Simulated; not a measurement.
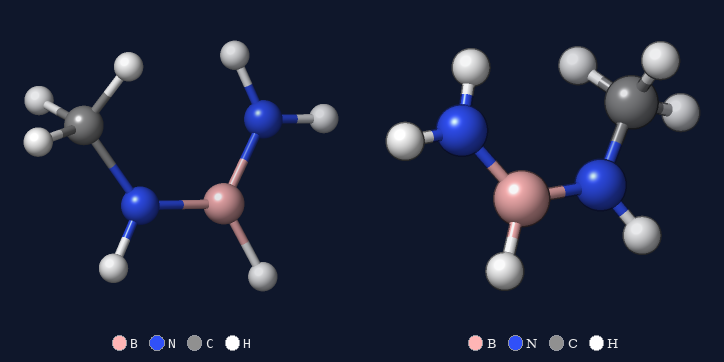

Two views of one molecule.

Computed geometry: PBE0-D4/def2-TZVP optimisation.

> Count the atoms of each element.

CH7BN2, 11 atoms: 1 carbon, 7 hydrogen, 1 boron and 2 nitrogen.

> What is the point group of this geometry?

C1.

> Count the bonded pairs by element.

3 N–H, 3 C–H, 2 B–N, 1 C–N, 1 B–H. Sticks follow a distance rule.

The parts below concern this one geometry. Atoms keep their numbers from picture to picture.

### Geometry

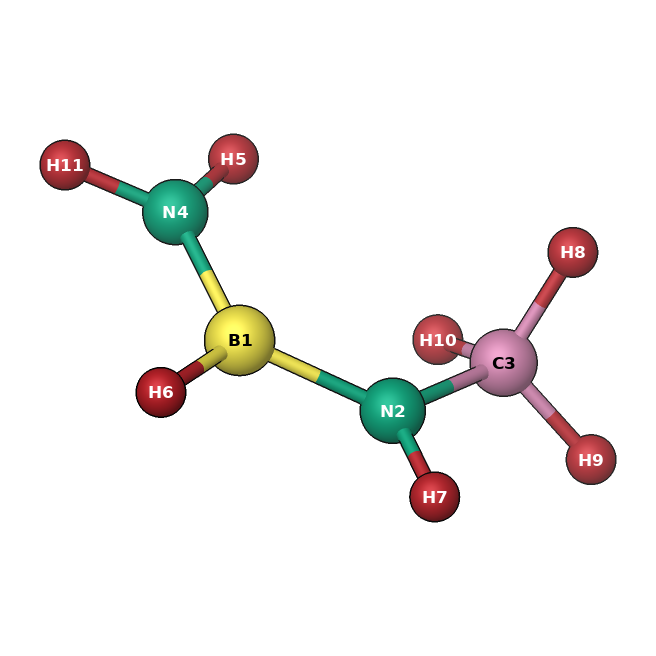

Estimate the angles N2–B1–N4, N2–B1–H6, N4–B1–H6, B1–N2–C3, B1–N2–H7, C3–N2–H7, N2–C3–H8, N2–C3–H9, N2–C3–H10, B1–N4–H5, B1–N4–H11.

| angle | degrees |
| --- | --- |
| N2–B1–N4 | 122.5 |
| N2–B1–H6 | 118.6 |
| N4–B1–H6 | 118.9 |
| B1–N2–C3 | 126.0 |
| B1–N2–H7 | 118.7 |
| C3–N2–H7 | 115.2 |
| N2–C3–H8 | 112.9 |
| N2–C3–H9 | 110.8 |
| N2–C3–H10 | 110.7 |
| B1–N4–H5 | 124.5 |
| B1–N4–H11 | 121.8 |

### Electronic properties

Level of theory: RKS PBE0-D4/def2-TZVPP.

> Give the HOMO energy (Kohn–Sham orbital) at this level.

−6.55 eV.

> What is the dispersion correction?

−12.9 kJ/mol.

> Give the HOMO–LUMO gap at this level.

7.59 eV.

### Dipole moment

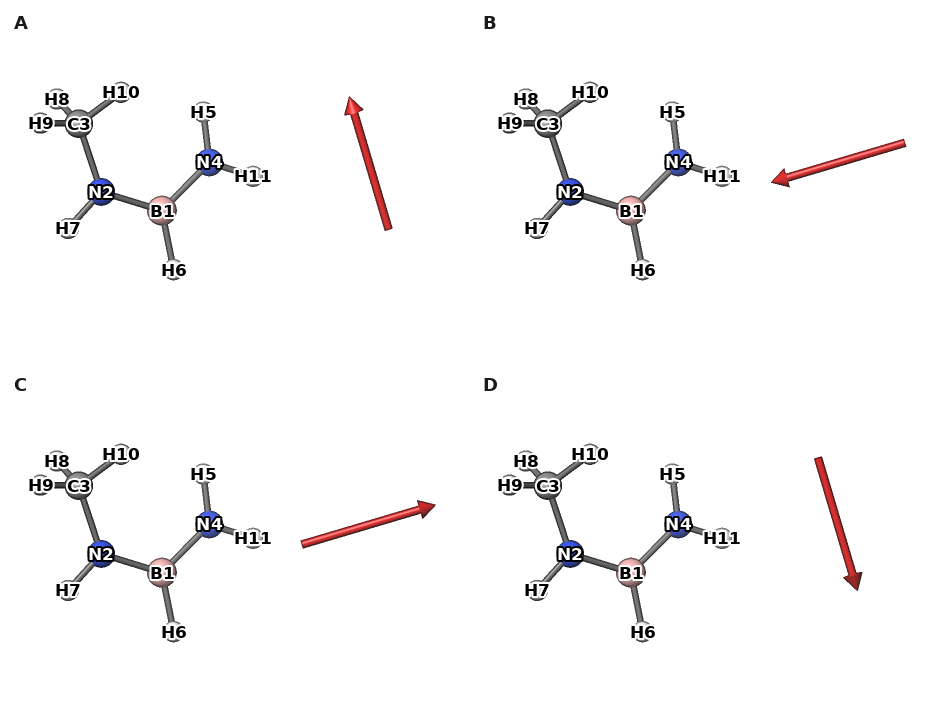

The same molecule four times, each with an arrow. Properties computed with RKS PBE0-D4/def2-TZVP.

> Which arrow points along the dipole moment, from the negative to the positive end?

A. The dipole moment is 1.23 D; it points from the side of H6 to the side of H8, H10 (the outermost atoms at the two ends).

### Vibrations

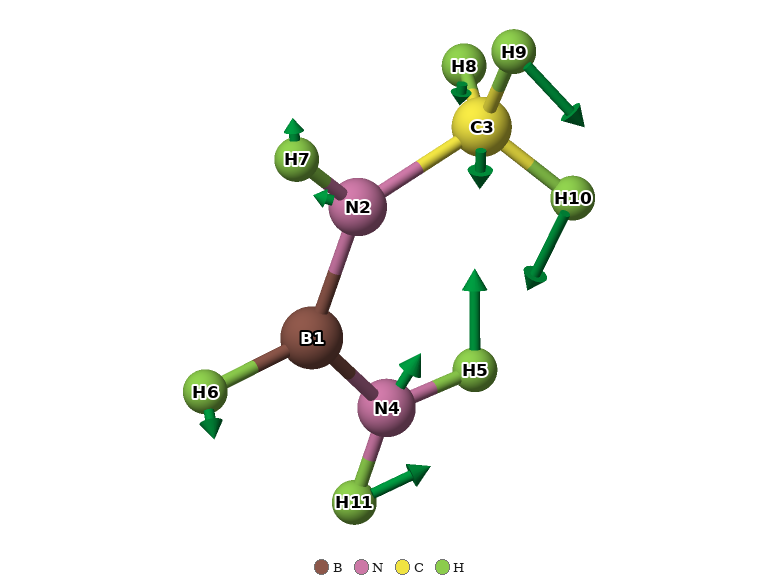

The arrows show one normal mode. Harmonic vibrations computed with RKS PBE0-D4/def2-TZVP at a stationary point of the same level.

> At what wavenumber does it lie?

232 cm⁻¹; it is mode 2 of 27 counted from the lowest.

### Charges

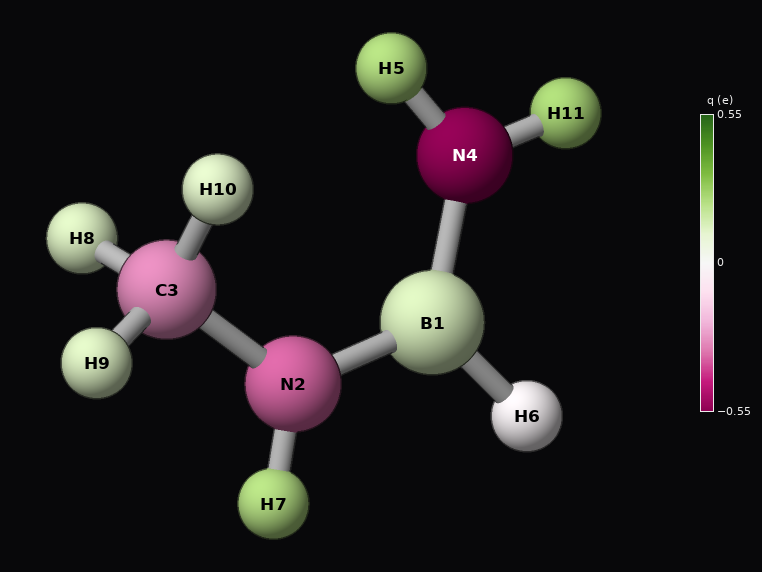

Atoms are coloured by their Mulliken charges. Properties computed with RKS PBE0-D4/def2-TZVP.

Give the Mulliken charges atom by atom.

```csv
atom,value (e)
B1,0.13
N2,−0.35
C3,−0.29
N4,−0.54
H5,0.22
H6,−0.02
H7,0.22
H8,0.13
H9,0.13
H10,0.12
H11,0.24
```

Mulliken values depend strongly on the basis set and can even reverse the polarity of a bond.

Wall-clock times with 11 atoms in the input: PBE0-D4/def2-TZVPP, 1.6 s; PBE0-D4/def2-TZVP, 58 s; PBE0-D4/def2-TZVP vibrational analysis, 76 s. They ran on 4 threads of Arm Neoverse V1. Launch command: `dft run in.yaml --threads 4 --pin off --events-out ev --progress --plain --max-ram 9574MiB`. Each time covers all that its run computed. The hosts were shared, and the program was a development build.
